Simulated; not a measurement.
**Run report: Al, single-point calculation**

- system: Al (P6₃/mmc, 4 atoms in the cell)
- method: DFT, PBE, all-electron datasets made for the crystal

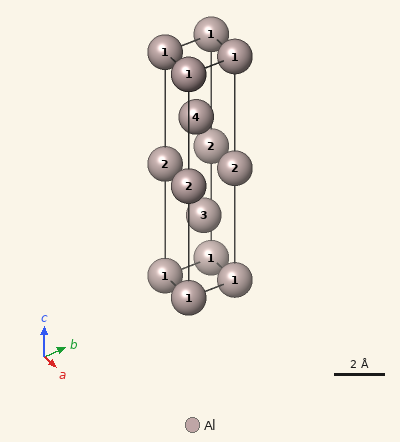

Fig. 1: The structure as given in the input (spheres-only view of the cell of the calculation, seen slightly off an axis; atoms are numbered from 1 in the order of the input).

What the run reported:

| quantity | value |
| --- | --- |
| outcome | refused by the program |
| space group (tolerance 0.01 Å) | P6₃/mmc (194) |
| hardware | 1 thread of Intel Xeon (Sapphire Rapids), 192 GiB of memory available, shared host |

This input holds a deliberate fault: a keyword of another program (`scf.conv_thr`). The program refused the input: “YAML parse error: error: line 15 column 3: unknown field `conv_thr`, expected one of max_iter, algorithm, n_extra_bands, self_checks, convergence, lower_state_search, omitted_lower_state_checks, lower_solution_reach, mixing, occupations, eigensolver, initial_density, exx --> <input>:15:3 | 13 | scf: 14 | occupations: …”

Input file:
```yaml
crystal:
  lattice:
    - [2.8404580116, 0.0, 0.0]
    - [-1.4202290058, 2.4599087964, 0.0]
    - [0.0, 0.0, 9.4741743259]
  atoms:
    - { symbol: Al, position: [0.0, 0.0, 0.0] }
    - { symbol: Al, position: [0.0, 0.0, 0.5] }
    - { symbol: Al, position: [0.3333333333, 0.6666666667, 0.25] }
    - { symbol: Al, position: [0.6666666667, 0.3333333333, 0.75] }
kpoints:
  mp_grid: { grid: [14, 14, 4] }
scf:
  occupations: { method: fermi_dirac, width: 0.08 }
  conv_thr: 400
  max_iter: 100
hamiltonian:
  xc: pbe
  pseudopotentials: { kind: all_electron, datasets: crystal }
output:
  forces: true
  stress: true
  eigenvalues: true
```

Launch command:
```bash
dft run input.yaml --threads 1 --pin off --max-ram 3072MiB --backend cpu --events-out ev --progress --plain --runs-dir out
```

What the program printed:
```
Error: YAML parse error: error: line 15 column 3: unknown field `conv_thr`, expected one of max_iter, algorithm, n_extra_bands, self_checks, convergence, lower_state_search, omitted_lower_state_checks, lower_solution_reach, mixing, occupations, eigensolver, initial_density, exx
  --> <input>:15:3
   |
13 | scf:
14 |   occupations: { method: fermi_dirac, width: 0.08 }
15 |   conv_thr: 400
   |   ^ unknown field `conv_thr`, expected one of max_iter, algorithm, n_extra_bands, self_checks, convergence, lower_state_search, omitted_lower_state_checks, lower_solution_reach, mixing, occupations, eigensolver, initial_density, exx
16 |   max_iter: 100
17 | hamiltonian:
   |
```

The run behind this (4 atoms in its input) lasted 0.04 s of wall time on one thread of Intel Xeon Platinum 8488C (Sapphire Rapids). The machine was shared with other jobs. The program was a development build.
